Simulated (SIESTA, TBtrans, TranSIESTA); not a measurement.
## Transport through 4 layers of CaO(001) between Ta(100) leads (relaxed at zero bias, lead layers held)

Which level of theory is enough for the transmission of 4 layers of CaO(001) between Ta(100) leads (relaxed at zero bias, lead layers held)? The current runs along the third cell vector; the first and last atoms are layers of the leads.

Calculated with SIESTA 5.4.2, TranSIESTA 5.4.2 and TBtrans 5.4.2; PBE, numerical atomic orbitals (DZP), PseudoDojo norm-conserving files converted to PSML; other levels are named step by step, in the first sound run; inputs show where later runs differ.

## Step 1: Starting point

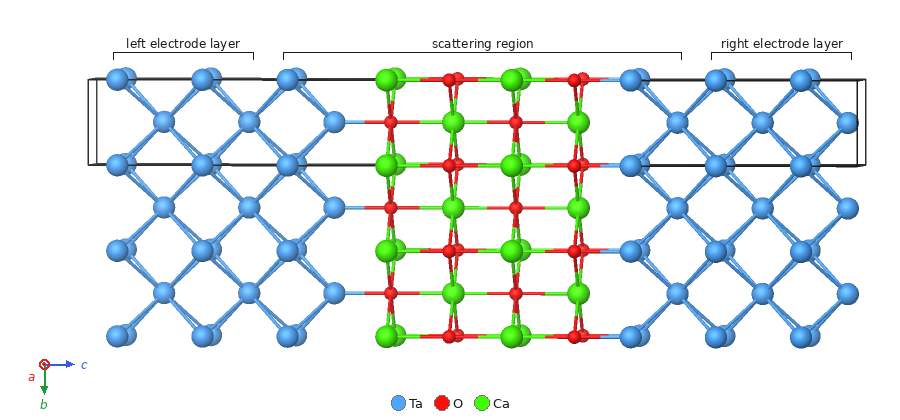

The cell as given, from the side, with the c axis across the page (tantalum blue, oxygen red, calcium green). 1×3×1 cells are drawn. Some periodic images of atoms are drawn too.

The cell holds 20 atoms: 12 Ta, 4 O and 4 Ca. Its edges and angles: a = 3.320 Å, b = 3.320 Å, c = 29.980 Å, α = 90.0°, β = 90.0°, γ = 90.0°. Regions: left electrode layer, 4 atoms (4 Ta); scattering region, 12 atoms (4 Ta, 4 O and 4 Ca); right electrode layer, 4 atoms (4 Ta). The structure's axis is c.

## Step 2: Relaxation with the leads held

The cell was put together by a script, and a conductance hangs on how the channel binds, so the channel relaxes first, in a cell of fixed length. The input lists the atoms that are held; the electrode layers are among them, since they must match the electrode run.

Contents of RELAX.fdf:

```
SystemLabel RELAX
NumberOfAtoms 20
NumberOfSpecies 3
%block ChemicalSpeciesLabel
  1 73 Ta
  2 8 O
  3 20 Ca
%endblock ChemicalSpeciesLabel
LatticeConstant 1.0 Ang
%block LatticeVectors
  3.320000 0.000000 0.000000
  0.000000 3.320000 0.000000
  0.000000 0.000000 29.980000
%endblock LatticeVectors
AtomicCoordinatesFormat Ang
%block AtomicCoordinatesAndAtomicSpecies
  0.000000 0.000000 0.830000 1
  1.660000 1.660000 2.490000 1
  0.000000 0.000000 4.150000 1
  1.660000 1.660000 5.810000 1
  0.000000 0.000000 7.470000 1
  1.660000 1.660000 9.130000 1
  1.660000 1.660000 11.330000 2
  0.000000 0.000000 11.330000 3
  0.000000 0.000000 13.770000 2
  1.660000 1.660000 13.770000 3
  1.660000 1.660000 16.210000 2
  0.000000 0.000000 16.210000 3
  0.000000 0.000000 18.650000 2
  1.660000 1.660000 18.650000 3
  0.000000 0.000000 20.850000 1
  1.660000 1.660000 22.510000 1
  0.000000 0.000000 24.170000 1
  1.660000 1.660000 25.830000 1
  0.000000 0.000000 27.490000 1
  1.660000 1.660000 29.150000 1
%endblock AtomicCoordinatesAndAtomicSpecies
XC.Functional GGA
XC.Authors PBE
PAO.BasisSize DZP
PAO.EnergyShift 0.01 Ry
PAO.SplitNorm 0.15
Mesh.Cutoff 250 Ry
ElectronicTemperature 800 K
Spin non-polarized
MaxSCFIterations 70
SCF.MustConverge true
SCF.DM.Tolerance 0.001
SCF.H.Tolerance 0.01 eV
SCF.Mixer.Method Pulay
SCF.Mixer.Weight 0.05
SCF.Mixer.History 10
WriteMullikenPop 1
%block kgrid.MonkhorstPack
  6 0 0 0.0
  0 6 0 0.0
  0 0 2 0.0
%endblock kgrid.MonkhorstPack
Diag.ParallelOverK true
MD.TypeOfRun Broyden
MD.Steps 16
MD.MaxForceTol 0.08 eV/Ang
MD.MaxDispl 0.15 Ang
Geometry.Must.Converge false
WriteForces true
WriteMDXmol true
%block Geometry.Constraints
  atom [1 -- 4]
  atom [17 -- 20]
%endblock Geometry.Constraints
```

Launch:

```bash
$ OMP_NUM_THREADS=1 mpirun -n 4 siesta RELAX.fdf > relax.out
```

Log:

```text
[set-up: chosen lines alone; mixer, timer, moment and ruler lines and repeats of a warning are left out throughout]
                           *  WELCOME TO SIESTA  *
reinit: Reading from file RELAX.fdf
reinit: System Label: RELAX
Semicore shell(s) with  8 electrons included in the valence for Ta
Semicore shell(s) with  8 electrons included in the valence for Ca
%block PAO.Basis                 # Define Basis set
# WARNING: This information might be incomplete!
Ta                    5                    # Species label, number of l-shells
 n=5   0   1                         # n, l, Nzeta
   2.856
   1.000
 n=6   0   2                         # n, l, Nzeta
   6.776      5.012
   1.000      1.000
 n=5   1   1                         # n, l, Nzeta
   3.407
   1.000
 n=6   1   1                         # n, l, Nzeta
   6.776
   1.000
 n=5   2   2                         # n, l, Nzeta
   6.057      4.231
   1.000      1.000
O                     2                    # Species label, number of l-shells
 n=2   0   2                         # n, l, Nzeta
   3.532      2.299
   1.000      1.000
 n=2   1   2 P   1                   # n, l, Nzeta, Polarization, NzetaPol
   4.300      2.782
   1.000      1.000
Ca                    4                    # Species label, number of l-shells
 n=3   0   1                         # n, l, Nzeta
   3.189
   1.000
 n=4   0   2                         # n, l, Nzeta
   8.412      6.393
   1.000      1.000
 n=3   1   1                         # n, l, Nzeta
   3.626
   1.000
 n=4   1   1                         # n, l, Nzeta
   8.412
   1.000
%endblock PAO.Basis
siesta: System type = bulk
initatomlists: Number of atoms, orbitals, and projectors:     20   316   508
redata: Spin configuration                          = none
redata: Mesh Cutoff                                 =   250.0000 Ry
redata: Max. number of SCF Iter                     =       70
Total number of electrons:   220.000000
siesta: k-grid: Number of k-points = 46
  [ 1 -- 4 ]
  [ 17 -- 20 ]
                        Begin Broyden opt. move =      0
Attempting to read DM from file... Failed...
InitMesh: MESH = 32 x 32 x 288 = 294912
InitMesh: Mesh cutoff (required, used) =   250.000   255.049 Ry
[...]
iscf     Eharris(eV)        E_KS(eV)     FreeEng(eV)     dDmax    Ef(eV) dHmax(eV)
   scf:    1   -27136.931003   -27229.686966   -27229.899905  1.424394 -2.781756 25.439673
   scf:    2   -25193.156655   -26615.635626   -26615.900470  1.176249 -2.656261196.648833
   scf:    3   -27431.309851   -27222.064600   -27222.372655  0.865511 -2.857314 46.110638
   scf:    4   -27254.781238   -27240.805829   -27241.132406  0.098885 -3.097636 30.917805
   scf:    5   -27260.569619   -27251.861658   -27252.175553  0.092643 -3.186057 21.613127
   scf:    6   -27230.347225   -27255.081642   -27255.331214  0.199565 -3.407425 19.678081
   scf:    7   -27245.848506   -27260.407158   -27260.711581  0.128123 -3.409414 13.849776
   scf:    8   -27209.277134   -27249.923536   -27250.156197  0.158194 -3.314237 26.901588
   scf:    9   -27254.638696   -27252.450110   -27252.683893  0.019271 -3.297154 24.858034
   scf:   10   -27260.223219   -27256.640949   -27256.882548  0.026632 -3.288383 19.695158
   scf:   11   -27265.441557   -27261.745878   -27262.003969  0.031009 -3.310601 10.989462
   scf:   12   -27264.305268   -27264.183825   -27264.461858  0.037890 -3.438210  1.121404
[... 211 or more further cycles, with the geometry moves between them ...]
   scf:    6   -27268.202069   -27263.572568   -27263.778370  0.041371 -3.610254  8.849678
   scf:    7   -27264.440744   -27264.030441   -27264.237873  0.008001 -3.607788  7.368579
   scf:    8   -27265.197392   -27264.709722   -27264.920135  0.013411 -3.605081  4.167900
   scf:    9   -27264.507972   -27264.612420   -27264.822786  0.002033 -3.600508  4.800342
   scf:   10   -27265.038451   -27264.854300   -27265.064790  0.005749 -3.623413  3.058629
   scf:   11   -27264.953069   -27264.906143   -27265.117254  0.002711 -3.627498  2.644320
   scf:   12   -27265.048653   -27264.988257   -27265.200494  0.005356 -3.640451  1.679903
   scf:   13   -27265.046795   -27265.034903   -27265.248207  0.005154 -3.654596  0.313088
   scf:   14   -27265.037035   -27265.036647   -27265.249614  0.001232 -3.655928  0.202426
   scf:   15   -27265.036504   -27265.037115   -27265.250362  0.000953 -3.655310  0.037726
   scf:   16   -27265.037238   -27265.037207   -27265.250382  0.000248 -3.655489  0.017971
   scf:   17   -27265.037169   -27265.037191   -27265.250391  0.000204 -3.655736  0.002559
SCF Convergence by DM+H criterion
max |DM_out - DM_in|         :     0.0002038644
max |H_out - H_in|      (eV) :     0.0025589227
SCF cycle converged after 17 iterations
[...]
siesta: E_KS(eV) =           -27265.0372
[...]
Max    0.045696    constrained
[...]
outcoor: Relaxed atomic coordinates (Ang):
[...]
siesta: Final energy (eV):
siesta:  Band Struct. =   -6182.707828
siesta:       Kinetic =    8251.978449
siesta:       Hartree =    5901.643194
siesta:         Edftu =       0.000000
siesta:       Eso     =       0.000000
siesta:    Ext. field =       0.000000
siesta:         Exch. =   -5677.397176
siesta:         Corr. =    -416.076893
siesta:     Bulk bias =       0.000000
siesta:   Exch.-corr. =   -6093.474069
siesta:  Ion-electron =  -21634.679115
siesta:       Ion-ion =  -13690.505649
siesta:       Ekinion =       0.000000
siesta: D3 dispersion =       0.000000
siesta:         Total =  -27265.037191
siesta:         Fermi =      -3.655736
siesta: Atomic forces (eV/Ang):
siesta:      1    0.000000   -0.000000    0.126756
siesta:      2   -0.000000    0.000000    0.158221
siesta:      3   -0.000000    0.000000   -0.356089
siesta:      4    0.000000   -0.000000   -0.083672
siesta:      5   -0.000000    0.000000    0.016499
siesta:      6   -0.000001    0.000000    0.023744
siesta:      7    0.000001   -0.000000    0.020249
siesta:      8   -0.000001   -0.000000   -0.045696
siesta:      9    0.000002    0.000001   -0.002870
siesta:     10   -0.000002   -0.000002    0.012533
siesta:     11   -0.000001    0.000000    0.003852
siesta:     12    0.000001    0.000000   -0.014324
siesta:     13    0.000001    0.000000   -0.019608
siesta:     14   -0.000000   -0.000000    0.044500
siesta:     15    0.000000    0.000000   -0.019376
siesta:     16    0.000000   -0.000000   -0.018925
siesta:     17   -0.000000   -0.000000    0.083048
siesta:     18    0.000000    0.000000    0.356099
siesta:     19    0.000000   -0.000000   -0.158143
siesta:     20   -0.000000   -0.000000   -0.126852
siesta: ----------------------------------------
siesta:    Tot    0.000001   -0.000000   -0.000055
[...]
WARNING: BASIS_ENTHALPY and BASIS_HARRIS_ENTHALPY files are deprecated. They will be removed in future releases.
[...]
Mulliken Atomic Populations:
Atom #   charge [q] valence [e]  Species
     1    -0.000772   13.000772  Ta
     2     0.001603   12.998397  Ta
     3    -0.013685   13.013685  Ta
     4     0.030647   12.969353  Ta
     5    -0.105315   13.105315  Ta
     6     0.008488   12.991512  Ta
     7    -0.892933    6.892933  O
     8     0.928168    9.071832  Ca
     9    -1.023292    7.023292  O
    10     1.067177    8.932823  Ca
    11    -1.023313    7.023313  O
    12     1.067216    8.932784  Ca
    13    -0.892994    6.892994  O
    14     0.928182    9.071818  Ca
    15     0.008196   12.991804  Ta
    16    -0.105166   13.105166  Ta
    17     0.030634   12.969366  Ta
    18    -0.013691   13.013691  Ta
    19     0.001610   12.998390  Ta
    20    -0.000761   13.000761  Ta
--------------------
 Total    -0.000000
[...]
Job completed
Job completed
```

Wall time 10 min (4 MPI ranks of Arm Neoverse V1, shared host); peak memory 1.1 GiB.

Step by step:

```
step  energy less that of the first step (eV)
   1                                   0.0000
   2                                  -0.3594
   3                                  -0.7052
   4                                  -0.7101
   5                                  -0.7568
   6                                  -0.7590
   7                                  -0.8182
   8                                  -0.7620
   9                                  -0.7428
  10                                  -0.8245
```

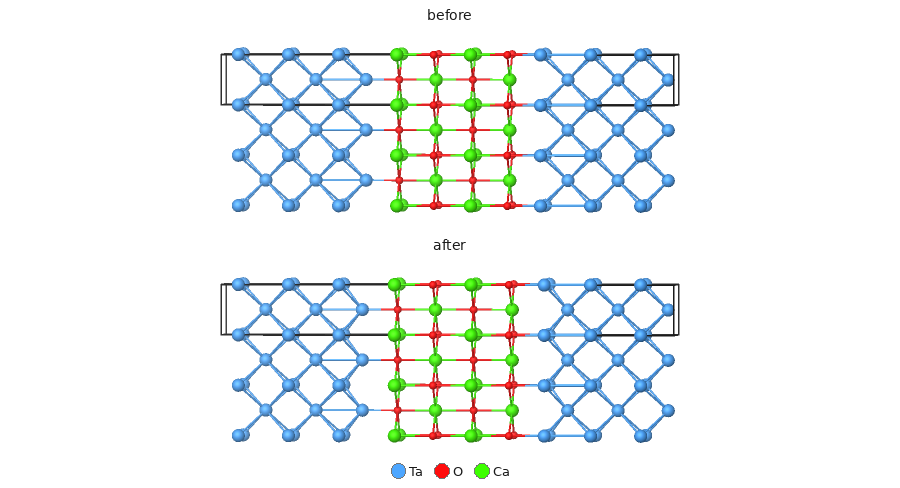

Before and after, at one scale.

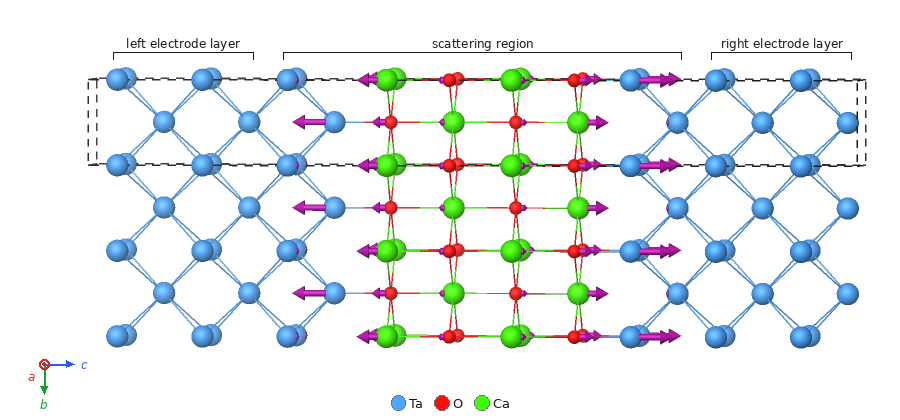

Displacements in the relaxation, exaggerated; the longest in the cell stands for 0.25 Å. 1×3×1 cells are drawn. Some periodic images of atoms are drawn too.

The atoms that moved most (Å):

```csv
atom,dx,dy,dz,length
Ta6,0.000,0.000,-0.249,0.249
Ta15,0.000,0.000,0.249,0.249
Ca14,0.000,0.000,0.157,0.157
Ca8,0.000,0.000,-0.157,0.157
O7,0.000,0.000,-0.105,0.105
O13,0.000,0.000,0.105,0.105
O9,0.000,0.000,-0.045,0.045
O11,0.000,0.000,0.045,0.045
```

The relaxed structure:

```cif
data_structure
_symmetry_space_group_name_H-M 'P 1'
_symmetry_Int_Tables_number 1
_cell_length_a 3.3200
_cell_length_b 3.3200
_cell_length_c 29.9800
_cell_angle_alpha 90.000
_cell_angle_beta 90.000
_cell_angle_gamma 90.000
_cell_volume 330.45
loop_
_atom_site_label
_atom_site_type_symbol
_atom_site_fract_x
_atom_site_fract_y
_atom_site_fract_z
_atom_site_occupancy
Ta1 Ta 0.00000 0.00000 0.02769 1
Ta2 Ta 0.50000 0.50000 0.08306 1
Ta3 Ta 0.00000 0.00000 0.13843 1
Ta4 Ta 0.50000 0.50000 0.19380 1
Ta5 Ta 0.00000 0.00000 0.24982 1
Ta6 Ta 0.50000 0.50000 0.29622 1
O7 O 0.50000 0.50000 0.37441 1
Ca8 Ca 0.00000 0.00000 0.37267 1
O9 O 0.00000 0.00000 0.45780 1
Ca10 Ca 0.50000 0.50000 0.45795 1
O11 O 0.50000 0.50000 0.54219 1
Ca12 Ca 0.00000 0.00000 0.54206 1
O13 O 0.00000 0.00000 0.62558 1
Ca14 Ca 0.50000 0.50000 0.62733 1
Ta15 Ta 0.00000 0.00000 0.70377 1
Ta16 Ta 0.50000 0.50000 0.75018 1
Ta17 Ta 0.00000 0.00000 0.80620 1
Ta18 Ta 0.50000 0.50000 0.86157 1
Ta19 Ta 0.00000 0.00000 0.91694 1
Ta20 Ta 0.50000 0.50000 0.97231 1
```

This step gave:

* free energy: -27265.2504 eV
* Fermi energy: -3.656 eV
* orbitals: 316
* largest force component on a free atom: 0.04570 eV/Å
* geometry steps: 11

The path lists 10 of the run's 11 geometries; the energy of the last one is missing from the table. From the first geometry to the last the energy changes by -0.826 eV.

## Step 3: Bulk run of the lead

This step: PBE, numerical atomic orbitals (DZP), PseudoDojo norm-conserving files converted to PSML; periodic bulk run (SIESTA 5.4.2).

System of this step: principal layer of the lead. It takes space group Im-3m (No. 229, cubic). The conventional cell has a = 3.320 Å, b = 3.320 Å, c = 3.320 Å, α = 90.00°, β = 90.00°, γ = 90.00°. Ta has 8 Ta at 2.88 Å nearest.

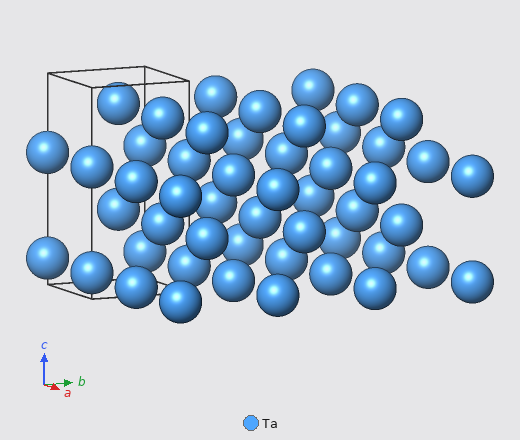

The cell of this step (tantalum blue). 3×3×1 cells are drawn. Some periodic images of atoms are drawn too.

The half-infinite leads enter through self-energies, which come from the Hamiltonian of one bulk principal layer. This run also gives the lead's Fermi level, to which the junction is matched.

Contents of ELEC.fdf:

```
SystemLabel ELEC
NumberOfAtoms 4
NumberOfSpecies 3
%block ChemicalSpeciesLabel
  1 73 Ta
  2 8 O
  3 20 Ca
%endblock ChemicalSpeciesLabel
LatticeConstant 1.0 Ang
%block LatticeVectors
  3.320000 0.000000 0.000000
  0.000000 3.320000 0.000000
  0.000000 0.000000 6.640000
%endblock LatticeVectors
AtomicCoordinatesFormat Ang
%block AtomicCoordinatesAndAtomicSpecies
  0.000000 0.000000 0.830000 1
  1.660000 1.660000 2.490000 1
  0.000000 0.000000 4.150000 1
  1.660000 1.660000 5.810000 1
%endblock AtomicCoordinatesAndAtomicSpecies
XC.Functional GGA
XC.Authors PBE
PAO.BasisSize DZP
PAO.EnergyShift 0.01 Ry
PAO.SplitNorm 0.15
Mesh.Cutoff 300 Ry
ElectronicTemperature 300 K
Spin non-polarized
MaxSCFIterations 200
SCF.MustConverge true
SCF.DM.Tolerance 0.0001
SCF.H.Tolerance 0.001 eV
SCF.Mixer.Method Pulay
SCF.Mixer.Weight 0.05
SCF.Mixer.History 10
WriteMullikenPop 1
%block kgrid.MonkhorstPack
  8 0 0 0.0
  0 8 0 0.0
  0 0 14 0.0
%endblock kgrid.MonkhorstPack
Diag.ParallelOverK true
TS.HS.Save true
TS.DE.Save true
```

Launch:

```bash
$ OMP_NUM_THREADS=1 mpirun -n 4 siesta ELEC.fdf > dzp.lead.out
```

Log:

```text
[set-up: chosen lines alone; mixer, timer, moment and ruler lines and repeats of a warning are left out throughout]
                           *  WELCOME TO SIESTA  *
reinit: Reading from file ELEC.fdf
reinit: System Label: ELEC
Semicore shell(s) with  8 electrons included in the valence for Ta
Semicore shell(s) with  8 electrons included in the valence for Ca
%block PAO.Basis                 # Define Basis set
# WARNING: This information might be incomplete!
Ta                    5                    # Species label, number of l-shells
 n=5   0   1                         # n, l, Nzeta
   2.856
   1.000
 n=6   0   2                         # n, l, Nzeta
   6.776      5.012
   1.000      1.000
 n=5   1   1                         # n, l, Nzeta
   3.407
   1.000
 n=6   1   1                         # n, l, Nzeta
   6.776
   1.000
 n=5   2   2                         # n, l, Nzeta
   6.057      4.231
   1.000      1.000
O                     2                    # Species label, number of l-shells
 n=2   0   2                         # n, l, Nzeta
   3.532      2.299
   1.000      1.000
 n=2   1   2 P   1                   # n, l, Nzeta, Polarization, NzetaPol
   4.300      2.782
   1.000      1.000
Ca                    4                    # Species label, number of l-shells
 n=3   0   1                         # n, l, Nzeta
   3.189
   1.000
 n=4   0   2                         # n, l, Nzeta
   8.412      6.393
   1.000      1.000
 n=3   1   1                         # n, l, Nzeta
   3.626
   1.000
 n=4   1   1                         # n, l, Nzeta
   8.412
   1.000
%endblock PAO.Basis
siesta: System type = bulk
initatomlists: Number of atoms, orbitals, and projectors:      4    76   128
redata: Spin configuration                          = none
redata: Mesh Cutoff                                 =   300.0000 Ry
redata: Max. number of SCF Iter                     =      200
Total number of electrons:    52.000000
siesta: k-grid: Number of k-points = 488
Attempting to read DM from file... Failed...
InitMesh: MESH = 36 x 36 x 72 = 93312
InitMesh: Mesh cutoff (required, used) =   300.000   324.961 Ry
[...]
iscf     Eharris(eV)        E_KS(eV)     FreeEng(eV)     dDmax    Ef(eV) dHmax(eV)
   scf:    1    -7079.882229    -7080.986430    -7080.995951  0.721360 -2.813639  5.249567
   scf:    2    -7081.614792    -7081.302763    -7081.312344  0.018899 -2.862036  4.854755
   scf:    3    -7084.345432    -7083.163192    -7083.175221  0.196154 -3.539033  0.037239
   scf:    4    -7083.164395    -7083.163971    -7083.176014  0.003818 -3.524208  0.073413
   scf:    5    -7083.165109    -7083.164562    -7083.176631  0.010390 -3.538685  0.011110
   scf:    6    -7083.164573    -7083.164568    -7083.176637  0.000229 -3.539358  0.008370
   scf:    7    -7083.164569    -7083.164569    -7083.176640  0.001043 -3.542762  0.001549
mix: Pulay -- inversion failed, > SVD [rank/size] 3 / 6
   scf:    8    -7083.164570    -7083.164570    -7083.176641  0.000106 -3.542356  0.000254
   scf:    9    -7083.164570    -7083.164570    -7083.176641  0.000009 -3.542322  0.000135
SCF Convergence by DM+H criterion
max |DM_out - DM_in|         :     0.0000092798
max |H_out - H_in|      (eV) :     0.0001352086
SCF cycle converged after 9 iterations
[...]
siesta: E_KS(eV) =            -7083.1646
[...]
Max    0.000000    constrained
[...]
siesta: Final energy (eV):
siesta:  Band Struct. =   -1572.855929
siesta:       Kinetic =    1859.616721
siesta:       Hartree =     801.902644
siesta:         Edftu =       0.000000
siesta:       Eso     =       0.000000
siesta:    Ext. field =       0.000000
siesta:         Exch. =   -1497.572097
siesta:         Corr. =    -111.235603
siesta:     Bulk bias =       0.000000
siesta:   Exch.-corr. =   -1608.807700
siesta:  Ion-electron =   -3929.164748
siesta:       Ion-ion =   -4206.711487
siesta:       Ekinion =       0.000000
siesta: D3 dispersion =       0.000000
siesta:         Total =   -7083.164570
siesta:         Fermi =      -3.542322
[...]
WARNING: BASIS_ENTHALPY and BASIS_HARRIS_ENTHALPY files are deprecated. They will be removed in future releases.
[...]
Mulliken Atomic Populations:
Atom #   charge [q] valence [e]  Species
     1    -0.000000   13.000000  Ta
     2    -0.000000   13.000000  Ta
     3     0.000000   13.000000  Ta
     4     0.000000   13.000000  Ta
--------------------
 Total     0.000000
[...]
Job completed
Job completed
```

The job ended after 15 s (4 MPI ranks; peak memory 0.76 GiB).

This step gave:

| Quantity | Value |
| --- | --- |
| free energy | -7083.1766 eV |
| Fermi energy | -3.542 eV |
| orbitals | 76 |
| largest coupling past the next principal layer | 0 eV |

SIESTA lists orbital radii in bohr. The longest on the lead's atoms, 6.78 bohr, is 3.59 Å, so two such orbitals overlap up to 7.17 Å; the nearest atoms of layers two apart are 8.63 Å apart. The projectors of the pseudopotentials let the Hamiltonian reach a little farther than the overlap.

A principal layer may touch only the next one. The stored Hamiltonian has no element past the next layer.

[end of part 1 of 4]

[Logs are printed without paths, hosts, clocks, repeated set-up lines and the standing remarks that a program may print on its own settings, such as how far it seeks lower states.]

[Hosts, paths, dates, database ids (printed as entryN), source tags and the programs' standing remarks are cut or masked in the printed files.]

[The hand estimate by Mott's formula is printed only where it lies within 25 % of the full integral.]
